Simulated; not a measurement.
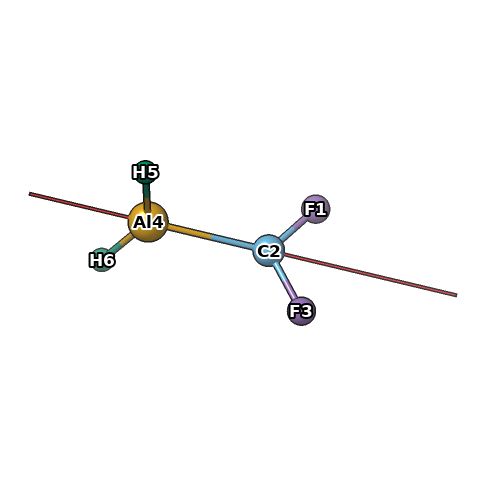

A line through the centre of mass is drawn in. Atoms fade into the background with distance from the viewer. State: charge +1, singlet. The computed structure is the end point of a PBE0-D4/def2-TZVP optimisation. No frequency run is at hand to confirm it as a minimum.

> Is the line a proper rotation axis of the structure, and of what order?

Yes, a C2 axis. A turn by 180° leaves C2, Al4 in place and moves F1 ↔ F3; H5 ↔ H6. The point group is C2v.

The PBE0-D4/def2-TZVP run behind this (6 atoms in its input) took 60 s of wall time on 2 threads of Intel Xeon Platinum 8488C. The host was shared, so the time is rough. The program was a development build.
